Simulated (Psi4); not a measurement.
AlHSCl: field calculation

- system: AlHSCl, multiplicity 2, SMILES [SH][Al][Cl]
- method: PW6B95/jun-cc-pVDZ, UKS, dispersion D3(BJ), in an applied electric field, IEF-PCM solvent acetone (Psi4 1.11)

The run did not end well. The geometry comes from this level: PBE0-D4/def2-TZVP.

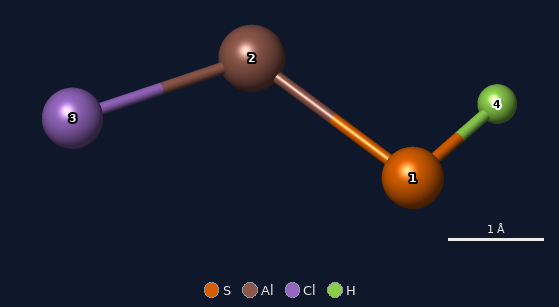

Fig. 1: The structure as given in the input (ball-and-stick view, seen at a tilt; atoms are numbered from 1 in the order of the input). Sticks mark near contacts.

Input (alclhs.dat):
```
memory 1600 mb

molecule {
  0 2
  S      0.439800     0.984900    -0.744700
  Al    -0.394100    -0.525900     0.609100
  Cl     0.226200    -2.507400     0.251000
  H     -0.216400     1.988100    -0.135600
  symmetry c1
  no_reorient
  no_com
}

set reference uks
set scf_type mem_df
set perturb_h true
set perturb_with dipole
set perturb_dipole [0.005, 0.0, 0.0]
set basis_guess 3-21G
set pcm true

pcm = {
  Units = Angstrom
  Medium {
    SolverType = IEFPCM
    Solvent = Acetone
  }
  Cavity {
    Type = GePol
    RadiiSet = UFF
    Scaling = False
    Area = 0.3
    Mode = Implicit
  }
}

energy_value, wavefunction = energy('pw6b95-d3bj2b/jun-cc-pVDZ', return_wfn=True)
print_variables()
```

Run on 1 thread of Intel Xeon (Granite Rapids), 128 GiB of memory available, shared host.

Launch command:
```bash
psi4 -i alclhs.dat -o alclhs.out -n 1
```

Output:
```
Psi4 1.11 release

  PCM or DDX continuum solvation does not make use of molecular symmetry: further calculations in C1 point group.

  //>>>>>>>>>>>>>>>>>>>>>>>>>>>>>>>>>>>//
  //       Guess SCF, 3-21G Basis      //
  //<<<<<<<<<<<<<<<<<<<<<<<<<<<<<<<<<<<//

   => Loading Basis Set <=

    Name: 3-21G
    Role: ORBITAL
    Keyword: BASIS

         ---------------------------------------------------------
                           SCF Castup computation                     => PW6B95-D3(BJ): Empirical Dispersion <=

        s6 =       1.000000
        s8 =       0.725700
        a1 =       0.207600
        a2 =       6.375000

         ---------------------------------------------------------
                                   SCF
                              UKS Reference
                        1 Threads,   1525 MiB Core
         ---------------------------------------------------------

  ==> Geometry <==

    Molecular point group: c1
    Full point group: C1

    Geometry (in Angstrom), charge = 0, multiplicity = 2:

       Center              X                  Y                   Z               Mass
    ------------   -----------------  -----------------  -----------------  -----------------
         S            0.439800000000     0.984900000000    -0.744700000000    31.972071174400
         AL          -0.394100000000    -0.525900000000     0.609100000000    26.981538530000
         CL           0.226200000000    -2.507400000000     0.251000000000    34.968852682000
         H           -0.216400000000     1.988100000000    -0.135600000000     1.007825032230

  Running in c1 symmetry.

  Rotational constants: A =      0.56086  B =      0.06143  C =      0.05536 [cm^-1]
  Rotational constants: A =  16814.02804  B =   1841.56082  C =   1659.79504 [MHz]
  Nuclear repulsion =  156.207253374800558

  Charge       = 0
  Multiplicity = 2
  Electrons    = 47
  Nalpha       = 24
  Nbeta        = 23

  ==> Algorithm <==

  SCF Algorithm Type is DF.
  DIIS enabled.
  MOM disabled.
  Fractional occupation disabled.
  Guess Type is SAD.
  Energy threshold   = 1.00e-06
  Density threshold  = 1.00e-06
  Integral threshold = 1.00e-12

  ==> Primary Basis <==

  Basis Set: 3-21G
    Blend: 3-21G
    Number of shells: 23
    Number of basis functions: 41
    Number of Cartesian functions: 41
    Spherical Harmonics?: false
    Max angular momentum: 1

  ==> DFT Potential <==

   => LibXC <=

    Version 7.1.2

   => Composite Functional: PW6B95-D3BJ2B <=

    PW6B95 Hybrid Meta-GGA XC Functional

    Deriv               =              1
    GGA                 =           TRUE
    Meta                =           TRUE

    Exchange Hybrid     =           TRUE
    MP2 Hybrid          =          FALSE

   => Exchange Functionals <=

    0.7200   XC_GGA_X_MPW91

   => Exact (HF) Exchange <=

    0.2800               HF

   => Correlation Functionals <=

    1.0000   XC_MGGA_C_BC95

   => LibXC Density Thresholds  <==

    XC_MGGA_C_BC95:  1.00E-14
    XC_GGA_X_MPW91:  1.00E-15

   => Molecular Quadrature <=

    Radial Scheme          =       TREUTLER
    Pruning Scheme         =           NONE
    Nuclear Scheme         =       TREUTLER

    Blocking Scheme        =         OCTREE
    BS radius alpha        =              1
    Pruning alpha          =              1
    Radial Points          =             75
    Spherical Points       =            302
    Total Points           =          85945
    Total Blocks           =            717
    Max Points             =            256
    Max Functions          =             38
    Weights Tolerance      =       1.00E-15

   => Loading Basis Set <=

    Name: (3-21G AUX)
    Role: JKFIT
    Keyword: DF_BASIS_SCF

  ==> Integral Setup <==

  DFHelper Memory: AOs need 0.008 GiB; user supplied 0.937 GiB.
  SCF_SUBTYPE=INCORE selected. In-core MEM_DF algorithm will be used.
  Using in-core AOs.

  ==> MemDFJK: Density-Fitted J/K Matrices <==

    J tasked:                   Yes
    K tasked:                   Yes
    wK tasked:                   No
    Memory [MiB]:               959
    Algorithm:                 Core
    Schwarz Cutoff:           1E-12
    Mask sparsity (%):       4.8780
    Fitting Condition:        1E-10

   => Auxiliary Basis Set <=

  Basis Set: (3-21G AUX)
    Blend: DEF2-UNIVERSAL-JKFIT
    Number of shells: 120
    Number of basis functions: 485
    Number of Cartesian functions: 485
    Spherical Harmonics?: false
    Max angular momentum: 4

  Cached 100.0% of DFT collocation blocks in 0.181 [GiB].

  Perturbing V by 0.005000 mu(x).
  Minimum eigenvalue in the overlap matrix is 3.5147406983E-02.
  Reciprocal condition number of the overlap matrix is 9.8948637167E-03.
    Using symmetric orthogonalization.

  ==> Pre-Iterations <==

  SCF Guess: Superposition of Atomic Densities via on-the-fly atomic UHF (no occupation information).

   -------------------------
    Irrep   Nso     Nmo
   -------------------------
     A         41      41
   -------------------------
    Total      41      41
   -------------------------

  ==> Iterations <==

                           Total Energy        Delta E     RMS |[F,P]|

AttributeError: 'NoneType' object has no attribute 'compute_PCM_terms'

Printing out the relevant lines from the Psithon --> Python processed input file:
    core.set_global_option("PCM", "true")
    parsedFile = os.path.join(os.getcwd(), '@pcmsolver.2176085.d5364f31')
    with open(parsedFile, 'w') as tmp:
        tmp.write('\n'.join(['SECT toplevel 4 False', 'TAG F KW 2', 'STR UNITS 1 True', 'ANGSTROM', 'INT CODATA 1 False', '2010', 'SECT MEDIUM 1 True', 'TAG F KW 8', 'STR SOLVERTYPE 1 True', 'IEFPCM', 'STR SOLVENT 1 True', 'ACETONE', 'BOOL NONEQUILIBRIUM 1 False', 'False', 'BOOL MATRIXSYMM 1 False', 'True', 'DBL CORRECTION 1 False', '0.0', 'STR DIAGONALINTEGRATOR 1 False', 'COLLOCATION', 'DBL DIAGONALSCALING 1 False', '1.07', 'DBL PROBERADIUS 1 False', '1.8897261245650618', 'SECT GREEN 1 False', 'TAG F KW 13', 'STR TYPE 1 False', 'VACUUM', 'STR DER 1 False', 'DERIVATIVE', 'DBL EPS 1 False', '1.0', 'DBL EPSDYN 1 False', '1.0', 'STR PROFILE 1 False', 'LOG', 'DBL EPS1 1 False', '1.0', 'DBL EPSDYN1 1 False', '1.0', 'DBL EPS2 1 False', '1.0', 'DBL EPSDYN2 1 False', '1.0', 'DBL CENTER 1 False', '188.9726124565062', 'DBL WIDTH 1 False', '9.44863062282531', 'DBL_ARRAY INTERFACEORIGIN 3 False', '0.0', '0.0', '0.0', 'INT MAXL 1 False', '50', 'SECT GREEN 0 False', 'TAG F KW 13', 'STR TYPE 1 False', 'VACUUM', 'STR DER 1 False', 'DERIVATIVE', 'DBL EPS 1 False', '1.0', 'DBL EPSDYN 1 False', '1.0', 'STR PROFILE 1 False', 'LOG', 'DBL EPS1 1 False', '1.0', 'DBL EPSDYN1 1 False', '1.0', 'DBL EPS2 1 False', '1.0', 'DBL EPSDYN2 1 False', '1.0', 'DBL CENTER 1 False', '188.9726124565062', 'DBL WIDTH 1 False', '9.44863062282531', 'DBL_ARRAY INTERFACEORIGIN 3 False', '0.0', '0.0', '0.0', 'INT MAXL 1 False', '50', 'SECT CAVITY 0 True', 'TAG F KW 10', 'STR TYPE 1 True', 'GEPOL', 'STR RADIISET 1 True', 'UFF', 'BOOL SCALING 1 True', 'False', 'DBL AREA 1 True', '1.0713194477591061', 'STR MODE 1 True', 'IMPLICIT', 'STR NPZFILE 1 False', '', 'DBL MINRADIUS 1 False', '100.0', 'INT_ARRAY ATOMS 0 False', 'DBL_ARRAY RADII 0 False', 'DBL_ARRAY SPHERES 0 False', 'SECT MOLECULE 0 False', 'TAG F KW 2', 'DBL_ARRAY GEOMETRY 0 False', 'BOOL MEP 1 False', 'True', 'SECT CHARGEDISTRIBUTION 0 False', 'TAG F KW 2', 'DBL_ARRAY MONOPOLES 0 False', 'DBL_ARRAY DIPOLES 0 False']))
    core.set_local_option('PCM', 'PCMSOLVER_PARSED_FNAME', '@pcmsolver.2176085.d5364f31')
--> energy_value, wavefunction = energy('pw6b95-d3bj2b/jun-cc-pVDZ', return_wfn=True)
    print_variables()

!---------------------------------------------------------!
!                                                         !
!  'NoneType' object has no attribute 'compute_PCM_terms' !
!                                                         !
!---------------------------------------------------------!

    Psi4 run time: 0:00:02.08
```

Outcome:

```json
{"quantity": "outcome", "value": "ended with an error"}
{"quantity": "wall time", "value": "2.9 s"}
{"quantity": "peak memory", "value": "0.38 GiB"}
```

Diagnosis:

Settings chosen away from the usual ones: basis_guess set to 3-21G. The run ended with an error: “'NoneType' object has no attribute 'compute_PCM_terms'”
